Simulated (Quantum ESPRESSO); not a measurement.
## KBr (Fm-3m): from the cell to the phonon bands

How does KBr (Fm-3m) vibrate, and is this structure a minimum?

Program: Quantum ESPRESSO 7.5. Level of theory: DFT LDA, scalar-relativistic, plane waves, PseudoDojo norm-conserving pseudopotentials. Results are calculated unless marked as measured.

### Step 1. Set-up

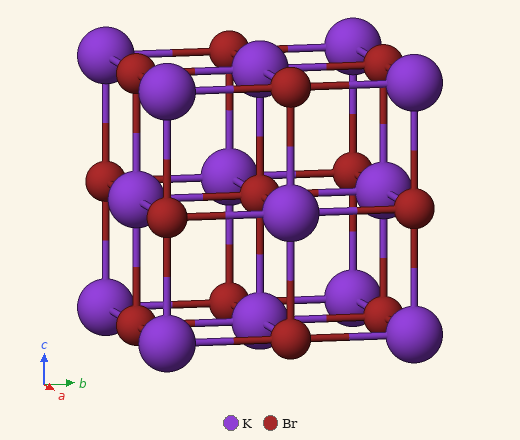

The starting structure, seen slightly off an axis (potassium purple, bromine red). This picture shows the conventional cell, with its axes. Some periodic images of atoms are drawn too.

Structure file:

```
K Br
1.0
    -3.30000    0.00000    3.30000
     0.00000    3.30000    3.30000
    -3.30000    3.30000    0.00000
K Br
1 1
Direct
  0.00000 0.00000 0.00000
  0.50000 0.50000 0.50000
```

### Step 2. A probe with smearing

A cheap run with smearing and empty bands tells whether the crystal has a gap, which decides between fixed occupations and smearing later on.

The input, probe.in:

```
&control
   calculation = 'scf'
   prefix = 'x'
   outdir = './tmp'
   pseudo_dir = './pseudo'
   tprnfor = .true.
   tstress = .true.
   verbosity = 'high'
/
&system
   ibrav = 2
   celldm(1) = 12.47219242
   nat = 2
   ntyp = 2
   ecutwfc = 79.0
   occupations = 'smearing'
   smearing = 'gaussian'
   degauss = 0.01
/
&electrons
   conv_thr = 1.0d-07
   mixing_beta = 0.7
   electron_maxstep = 100
/
ATOMIC_SPECIES
 K      39.0983  K.upf
 Br     79.9040  Br.upf
ATOMIC_POSITIONS crystal
 K      0.000000000   0.000000000   0.000000000
 Br     0.500000000   0.500000000   0.500000000
K_POINTS automatic
 6 6 6 0 0 0
```

Run with:

```bash
OMP_NUM_THREADS=1 mpirun -n 4 pw.x -nk 4 -in probe.in > probe.out
```

What it wrote:

```text
[banners, grids, parts of the stress and lines that vanish by symmetry left out]
Program PWSCF v.7.5
     bravais-lattice index     =            2
     lattice parameter (alat)  =      12.4722  a.u.
[...]
kinetic-energy cutoff     =      79.0000  Ry
     charge density cutoff     =     316.0000  Ry
     scf convergence threshold =      1.0E-07
[...]
Exchange-correlation= SLA  PW   NOGX NOGC
                           (   1   4   0   0   0   0   0)
[...]
48 Sym. Ops., with inversion, found
[...]
(     0          1          0      )
                  (     0          0          1      )
[...]
(  0.0000000  1.0000000  0.0000000 )
                  (  0.0000000  0.0000000  1.0000000 )
[...]
(     1          0         -1      )
                  (     0          0         -1      )
[...]
(  0.0000000 -1.0000000  0.0000000 )
[...]
(     0          1         -1      )
                  (     0          1          0      )
[...]
( -1.0000000  0.0000000  0.0000000 )
                  (  0.0000000  1.0000000  0.0000000 )
[...]
number of k points=    16  Gaussian smearing, width (Ry)=  0.0100
[...]
End of self-consistent calculation
[...]
the Fermi energy is     2.0236 ev
!    total energy              =     -91.66358684 Ry
[...]
convergence has been achieved in   7 iterations
[...]
atom    1 type  1   force =     0.00000000    0.00000000    0.00000000
     atom    2 type  2   force =     0.00000000    0.00000000    0.00000000
[...]
Total force =     0.000000     Total SCF correction =     0.000000
[...]
total   stress  (Ry/bohr**3)                   (kbar)     P=      -16.57
[...]
XML data file, charge density, pseudopotentials, collected wavefunctions

   JOB DONE.
```

Elapsed: 6.5 s, on 4 MPI ranks of Arm Neoverse V1, shared host; 26 s of CPU time.

Numbers from this step:

| Property | Result |
| --- | --- |
| volume per atom | 35.94 Å³ |
| pressure | -1.657 GPa |
| gap on the k-mesh | 4.032 eV |

A gap of 4.0 eV opens on this mesh, so the crystal is taken as an insulator; the start stands at -1.7 GPa.

### Step 3. Relaxing the cell and atoms

The relaxation runs at a cutoff a fifth above that of the response, since stress converges more slowly with the basis than frequencies do. Forces and stress are brought to rest with tight thresholds.

The input, relax.in:

```
&control
   calculation = 'vc-relax'
   prefix = 'x'
   outdir = './tmp'
   pseudo_dir = './pseudo'
   tprnfor = .true.
   tstress = .true.
   forc_conv_thr = 2.0d-05
   etot_conv_thr = 1.0d-07
   nstep = 40
/
&system
   ibrav = 2
   celldm(1) = 12.47219242
   nat = 2
   ntyp = 2
   ecutwfc = 95
   occupations = 'fixed'
   nbnd = 10
/
&electrons
   conv_thr = 1.0d-11
   mixing_beta = 0.7
   electron_maxstep = 100
/
&ions
/
&cell
   press_conv_thr = 0.2
/
ATOMIC_SPECIES
 K      39.0983  K.upf
 Br     79.9040  Br.upf
ATOMIC_POSITIONS crystal
 K      0.000000000   0.000000000   0.000000000
 Br     0.500000000   0.500000000   0.500000000
K_POINTS automatic
 6 6 6 0 0 0
```

Run with:

```bash
OMP_NUM_THREADS=1 mpirun -n 4 pw.x -nk 4 -in relax.in > relax.out
```

What it wrote:

```text
[banners, grids, parts of the stress and lines that vanish by symmetry left out]
[banner, memory and clock lines left out]
Program PWSCF v.7.5

[...]
kinetic-energy cutoff     =      95.0000  Ry
     charge density cutoff     =     380.0000  Ry
     scf convergence threshold =      1.0E-11
[...]
energy convergence thresh.=      1.0E-07
     force convergence thresh. =      2.0E-05
     press convergence thresh. =      2.0E-01
     Exchange-correlation= SLA  PW   NOGX NOGC
                           (   1   4   0   0   0   0   0)
[...]
48 Sym. Ops., with inversion, found
[...]
number of k points=    16
[...]
End of self-consistent calculation
[...]
highest occupied, lowest unoccupied level (ev):     0.8343    4.8662
!    total energy              =     -91.66359925 Ry
[...]
convergence has been achieved in  10 iterations
[...]
atom    1 type  1   force =     0.00000000    0.00000000    0.00000000
     atom    2 type  2   force =     0.00000000    0.00000000   -0.00000000
     Total force =     0.000000     Total SCF correction =     0.000000
[...]
total   stress  (Ry/bohr**3)                   (kbar)     P=      -16.56
[...]
number of bfgs steps    =   0
[...]
CELL_PARAMETERS (alat= 12.47219242)
[...]
ATOMIC_POSITIONS (crystal)
K                0.0000000000        0.0000000000       -0.0000000000
Br               0.5000000000        0.5000000000        0.5000000000
[...]
New effective cutoffs (rho, wfc):  381.82   95.53
[...]
End of self-consistent calculation
[...]
highest occupied, lowest unoccupied level (ev):     0.8922    4.9457
!    total energy              =     -91.66404548 Ry
[...]
convergence has been achieved in   7 iterations
[...]
atom    1 type  1   force =     0.00000000    0.00000000   -0.00000000
     atom    2 type  2   force =     0.00000000   -0.00000000   -0.00000000
     Total force =     0.000000     Total SCF correction =     0.000000
[...]
total   stress  (Ry/bohr**3)                   (kbar)     P=      -15.57
[...]
number of bfgs steps    =   1
[...]
WARNING: bfgs curvature condition failed, Theta= 0.856
[...]
CELL_PARAMETERS (alat= 12.47219242)
[...]
ATOMIC_POSITIONS (crystal)
K               -0.0000000000        0.0000000000       -0.0000000000
Br               0.5000000000        0.5000000000        0.5000000000
[...]
New effective cutoffs (rho, wfc):  385.07   96.35
[...]
End of self-consistent calculation
[...]
highest occupied, lowest unoccupied level (ev):     0.9807    5.0673
!    total energy              =     -91.66465713 Ry
[...]
convergence has been achieved in   8 iterations
[...]
atom    1 type  1   force =    -0.00000000   -0.00000000    0.00000000
     atom    2 type  2   force =     0.00000000   -0.00000000    0.00000000
     Total force =     0.000000     Total SCF correction =     0.000000
[...]
total   stress  (Ry/bohr**3)                   (kbar)     P=      -13.99
[...]
number of bfgs steps    =   2
[...]
CELL_PARAMETERS (alat= 12.47219242)
[...]
ATOMIC_POSITIONS (crystal)
[...]
New effective cutoffs (rho, wfc):  390.03   97.59
[...]
End of self-consistent calculation
[...]
atom    2 type  2   force =     0.00000000    0.00000000    0.00000000
     Total force =     0.000000     Total SCF correction =     0.000000
[...]
total   stress  (Ry/bohr**3)                   (kbar)     P=       -6.85
[...]
number of bfgs steps    =   4
[...]
CELL_PARAMETERS (alat= 12.47219242)
[...]
ATOMIC_POSITIONS (crystal)
[...]
New effective cutoffs (rho, wfc):  409.07  102.35
[...]
highest occupied, lowest unoccupied level (ev):     1.6568    5.9977
!    total energy              =     -91.66665760 Ry
[...]
convergence has been achieved in   8 iterations
[...]
atom    1 type  1   force =    -0.00000000    0.00000000   -0.00000000
     atom    2 type  2   force =    -0.00000000   -0.00000000    0.00000000
     Total force =     0.000000     Total SCF correction =     0.000000
[...]
total   stress  (Ry/bohr**3)                   (kbar)     P=        1.12
[...]
number of bfgs steps    =   5
[...]
CELL_PARAMETERS (alat= 12.47219242)
[...]
ATOMIC_POSITIONS (crystal)
[...]
New effective cutoffs (rho, wfc):  407.48  101.95
[...]
highest occupied, lowest unoccupied level (ev):     1.6106    5.9340
!    total energy              =     -91.66666652 Ry
[...]
convergence has been achieved in   8 iterations
[...]
atom    1 type  1   force =     0.00000000    0.00000000    0.00000000
     atom    2 type  2   force =     0.00000000   -0.00000000   -0.00000000
     Total force =     0.000000     Total SCF correction =     0.000000
[...]
total   stress  (Ry/bohr**3)                   (kbar)     P=       -0.08
[...]
number of bfgs steps    =   6
[...]
CELL_PARAMETERS (alat= 12.47219242)
[...]
ATOMIC_POSITIONS (crystal)
[...]
New effective cutoffs (rho, wfc):  407.59  101.98
[...]
End of self-consistent calculation
[...]
highest occupied, lowest unoccupied level (ev):     1.6138    5.9385
!    total energy              =     -91.66666657 Ry
[...]
convergence has been achieved in   6 iterations
[...]
atom    1 type  1   force =    -0.00000000   -0.00000000    0.00000000
     atom    2 type  2   force =     0.00000000    0.00000000    0.00000000
     Total force =     0.000000     Total SCF correction =     0.000000
[...]
total   stress  (Ry/bohr**3)                   (kbar)     P=       -0.00
[...]
bfgs converged in   8 scf cycles and   7 bfgs steps
[...]
End of BFGS Geometry Optimization
     Final enthalpy           =     -91.6666665689 Ry
     File ./tmp/x.bfgs deleted, as requested
[...]
CELL_PARAMETERS (alat= 12.47219242)
[...]
ATOMIC_POSITIONS (crystal)
K                0.0000000000       -0.0000000000       -0.0000000000
Br               0.5000000000        0.5000000000        0.5000000000
[...]
Final scf calculation at the relaxed structure.
[...]
kinetic-energy cutoff     =      95.0000  Ry
     charge density cutoff     =     380.0000  Ry
     scf convergence threshold =      1.0E-13
[...]
press convergence thresh. =      2.0E-01
     Exchange-correlation= SLA  PW   NOGX NOGC
                           (   1   4   0   0   0   0   0)
[...]
48 Sym. Ops., with inversion, found
[...]
number of k points=    16
[...]
c_bands:  1 eigenvalues not converged
     c_bands:  1 eigenvalues not converged
[...]
End of self-consistent calculation
[...]
highest occupied, lowest unoccupied level (ev):     1.6138    5.9385
!    total energy              =     -91.66666370 Ry
[...]
convergence has been achieved in  11 iterations
[...]
atom    1 type  1   force =     0.00000000    0.00000000    0.00000000
     atom    2 type  2   force =    -0.00000000   -0.00000000   -0.00000000
     Total force =     0.000000     Total SCF correction =     0.000000
[...]
total   stress  (Ry/bohr**3)                   (kbar)     P=       -0.00
[...]
XML data file, charge density, pseudopotentials, collected wavefunctions
```

It took 58 s on 4 MPI ranks; 3.9 min of CPU time.

The steps of the relaxation:

```tsv
step	energy less that of the first step (eV)	largest force (eV/Å)	pressure (GPa)	volume (Å³)
1	0.0000	0.0000	-1.66	71.87
2	-0.0061	0.0000	-1.56	71.27
3	-0.0144	0.0000	-1.40	70.37
4	-0.0250	0.0000	-1.14	69.03
5	-0.0363	0.0000	-0.68	67.05
6	-0.0416	0.0000	0.11	64.27
7	-0.0417	0.0000	-0.01	64.64
8	-0.0417	0.0000	0.00	64.62
9	-0.0417	0.0000	0.00	64.62
```

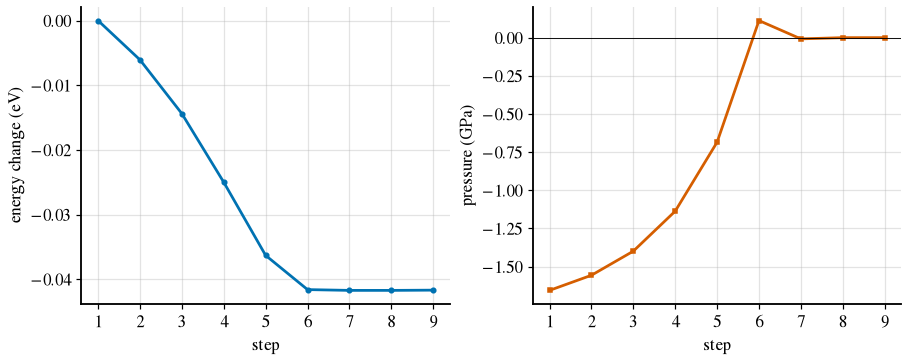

Energy and pressure along the relaxation.

```tsv
conventional cell, symmetrised	before	after	change
a (Å)	6.600	6.370	-3.5 %
b (Å)	6.600	6.370	-3.5 %
c (Å)	6.600	6.370	-3.5 %
volume (Å³/atom)	35.94	32.31	-10.1 %
```

Final coordinates:

```
CELL_PARAMETERS angstrom
-3.18496 0.00000 3.18496
0.00000 3.18496 3.18496
-3.18496 3.18496 0.00000
ATOMIC_POSITIONS crystal
K 0.00000 0.00000 0.00000
Br 0.50000 0.50000 0.50000
```

The last row of the table of steps is pw.x's closing run on a basis chosen anew for the final cell, so its energy can jump.

Read from the output:

```yaml
volume_per_atom: 32.31 Å³
pressure: 0 GPa
gap_on_the_k_mesh: 4.325 eV
```

The volume changes by -10.1 % from the cell with which this run began.

### Step 4. Self-consistent run for the response

Perturbation theory inherits every error of the wavefunctions, so the threshold is set near the limit of the arithmetic. With a gap, occupations are fixed, which also allows the response to an electric field.

The input, scf.in:

```
&control
   calculation = 'scf'
   prefix = 'x'
   outdir = './tmp'
   pseudo_dir = './pseudo'
   tprnfor = .true.
   tstress = .true.
/
&system
   ibrav = 2
   celldm(1) = 12.03742267
   nat = 2
   ntyp = 2
   ecutwfc = 79.0
   occupations = 'fixed'
   nbnd = 10
/
&electrons
   conv_thr = 1.0d-12
   mixing_beta = 0.7
   electron_maxstep = 100
/
ATOMIC_SPECIES
 K      39.0983  K.upf
 Br     79.9040  Br.upf
ATOMIC_POSITIONS crystal
 K      0.000000000   0.000000000   0.000000000
 Br     0.500000000   0.500000000   0.500000000
K_POINTS automatic
 8 8 8 0 0 0
```

Run with:

```bash
OMP_NUM_THREADS=1 mpirun -n 4 pw.x -nk 4 -in scf.in > scf.out
```

What it wrote:

```text
[banners, grids, parts of the stress and lines that vanish by symmetry left out]
[banner, memory and clock lines left out]
Program PWSCF v.7.5

[...]
kinetic-energy cutoff     =      79.0000  Ry
     charge density cutoff     =     316.0000  Ry
     scf convergence threshold =      1.0E-12
[...]
Exchange-correlation= SLA  PW   NOGX NOGC
                           (   1   4   0   0   0   0   0)
[...]
48 Sym. Ops., with inversion, found
[...]
number of k points=    29
[...]
End of self-consistent calculation
[...]
highest occupied, lowest unoccupied level (ev):     1.6138    5.9385
!    total energy              =     -91.66665214 Ry
[...]
convergence has been achieved in   9 iterations
[...]
atom    1 type  1   force =     0.00000000    0.00000000    0.00000000
     atom    2 type  2   force =     0.00000000    0.00000000    0.00000000
     Total force =     0.000000     Total SCF correction =     0.000000
[...]
total   stress  (Ry/bohr**3)                   (kbar)     P=       -0.01
[...]
XML data file, charge density, pseudopotentials, collected wavefunctions
```

The job ended after 11 s (4 MPI ranks; 43 s of CPU time).

Read from the output:

```
pressure : -0.001 GPa
```

The cell stands at -0.001 GPa, close enough for phonons.

### Step 5. Linear response on the mesh

Linear response treats each wavevector in the unit cell, with no supercell; the 4×4×4 mesh fixes the range of the force constants to be had.

The input, ph.in:

```
phonons
&inputph
   prefix = 'x'
   outdir = './tmp'
   fildyn = 'x.dyn'
   tr2_ph = 1.0d-18
   epsil = .true.
   ldisp = .true.
   nq1 = 4
   nq2 = 4
   nq3 = 4
/
```

Run with:

```bash
OMP_NUM_THREADS=1 mpirun -n 4 ph.x -nk 4 -in ph.in > ph.out
```

What it wrote:

```text
[banners, grids, parts of the stress and lines that vanish by symmetry left out]
[banner, memory and clock lines left out]
Program PHONON v.7.5

[...]
Exchange-correlation= PW
                           (   1   4   0   0   0   0   0)
[...]
(   8 q-points):
[...]
kinetic-energy cut-off    =      79.0000  Ry
     charge density cut-off    =     316.0000  Ry
     convergence threshold     =      1.0E-18
[...]
Exchange-correlation= PW
                           (   1   4   0   0   0   0   0)
[...]
q = (   0.0000000   0.0000000   0.0000000 )
     49 Sym.Ops. (with q -> -q+G )
     G cutoff = 1159.8301  (  41151 G-vectors)     FFT grid: ( 50, 50, 50)
     number of k points=    29
[...]
Mode symmetry, O_h (m-3m)  point group:
[...]
Dielectric constant
[...]
End of electric fields calculation
          Dielectric constant in cartesian axis
          (       2.762464953      -0.000000000       0.000000000 )
          (       0.000000000       2.762464953       0.000000000 )
          (      -0.000000000       0.000000000       2.762464953 )
          Effective charges (d Force / dE) in cartesian axis without acoustic sum rule applied (asr)
           atom    1  K     Mean Z*:        1.10201
      Ex  (        1.10201        0.00000        0.00000 )
      Ey  (        0.00000        1.10201       -0.00000 )
      Ez  (        0.00000       -0.00000        1.10201 )
           atom    2  Br    Mean Z*:       -1.10292
      Ex  (       -1.10292       -0.00000        0.00000 )
      Ey  (       -0.00000       -1.10292        0.00000 )
      Ez  (        0.00000        0.00000       -1.10292 )
          Effective charges Sum: Mean:       -0.00092
[...]
Effective charges (d Force / dE) in cartesian axis with asr applied:
           atom    1  K     Mean Z*:        1.10246
[...]
atom    2  Br    Mean Z*:       -1.10246
[...]
Representation #   1 modes #   1   2   3
[...]
End of self-consistent calculation
     Convergence has been achieved
     Representation #   2 modes #   4   5   6
[...]
End of self-consistent calculation
     Convergence has been achieved
[...]
Dielectric constant in cartesian axis
          (       2.762464953      -0.000000000       0.000000000 )
          (       0.000000000       2.762464953       0.000000000 )
          (      -0.000000000       0.000000000       2.762464953 )
          Effective charges (d Force / dE) in cartesian axis without acoustic sum rule applied (asr)
           atom    1  K     Mean Z*:        1.10201
[...]
freq (   6-   6) =        141.5  [cm-1]   --> A_1  G_1 D_1
[...]
Mode symmetry, C_s (m)     point group:
[...]
q = (    0.750000000  -0.250000000   0.750000000 )
[...]
Mode symmetry, C_s (m)     point group:
     freq (   1-   1) =         57.8  [cm-1]   --> A''
     freq (   2-   2) =         70.1  [cm-1]   --> A'
     freq (   3-   3) =         78.1  [cm-1]   --> A'
     freq (   4-   4) =        125.5  [cm-1]   --> A''
     freq (   5-   5) =        128.6  [cm-1]   --> A'
     freq (   6-   6) =        143.5  [cm-1]   --> A'
[...]
Mode symmetry, C_2v (mm2)  point group:
[...]
Convergence has been achieved
[...]
Convergence has been achieved
[...]
Convergence has been achieved
[...]
Convergence has been achieved
[...]
q = (    0.500000000   0.000000000   0.500000000 )
[...]
freq (    5) =       4.059420 [THz] =     135.407664 [cm-1]
     freq (    6) =       4.304807 [THz] =     143.592920 [cm-1]
[...]
Mode symmetry, C_2v (mm2)  point group:
     freq (   1-   1) =         47.1  [cm-1]   --> B_2  D_4  S_4
     freq (   2-   2) =         79.2  [cm-1]   --> B_1  D_3  S_3
     freq (   3-   3) =         91.8  [cm-1]   --> A_1  D_1  S_1
     freq (   4-   4) =        110.2  [cm-1]   --> B_1  D_3  S_3
     freq (   5-   5) =        135.4  [cm-1]   --> B_2  D_4  S_4
     freq (   6-   6) =        143.6  [cm-1]   --> A_1  D_1  S_1
[...]
Mode symmetry, D_4h(4/mmm) point group:
[...]
Representation #   1 mode #   1
[...]
Convergence has been achieved
     Representation #   2 mode #   2
[...]
Convergence has been achieved
     Representation #   3 modes #   3   4
[...]
End of self-consistent calculation
     Convergence has been achieved
     Representation #   4 modes #   5   6
[...]
End of self-consistent calculation
     Convergence has been achieved
[...]
q = (    0.000000000  -1.000000000   0.000000000 )
[...]
freq (    1) =       1.182090 [THz] =      39.430266 [cm-1]
     freq (    2) =       1.182090 [THz] =      39.430266 [cm-1]
     freq (    3) =       2.093976 [THz] =      69.847535 [cm-1]
     freq (    4) =       4.038519 [THz] =     134.710502 [cm-1]
     freq (    5) =       4.038519 [THz] =     134.710502 [cm-1]
     freq (    6) =       4.247325 [THz] =     141.675528 [cm-1]
[...]
Mode symmetry, D_4h(4/mmm) point group:
     freq (   1-   2) =         39.4  [cm-1]   --> E_u  X_5' M_5'
     freq (   3-   3) =         69.8  [cm-1]   --> A_2u X_4' M_4'
     freq (   4-   5) =        134.7  [cm-1]   --> E_u  X_5' M_5'
     freq (   6-   6) =        141.7  [cm-1]   --> A_2u X_4' M_4'
[...]
kinetic-energy cutoff     =      79.0000  Ry
     charge density cutoff     =     316.0000  Ry
     Exchange-correlation= PW
                           (   1   4   0   0   0   0   0)
[...]
48 Sym. Ops., with inversion, found
[...]
number of k points=   174
[...]
Band Structure Calculation
     Davidson diagonalization with overlap
```

Elapsed: 67 min, on 4 MPI ranks.

The run was cut off at its time limit.

(Continued in part 2 of 2.)

[Host names and launcher messages were left out of these logs when they were recorded.]

[Logs are printed without paths, hosts, clocks, repeated set-up lines and the standing remarks that a program may print on its own settings, such as how far it seeks lower states.]

[Hosts, paths, dates, database ids (printed as entryN), source tags and the programs' standing remarks are cut or masked in the printed files.]
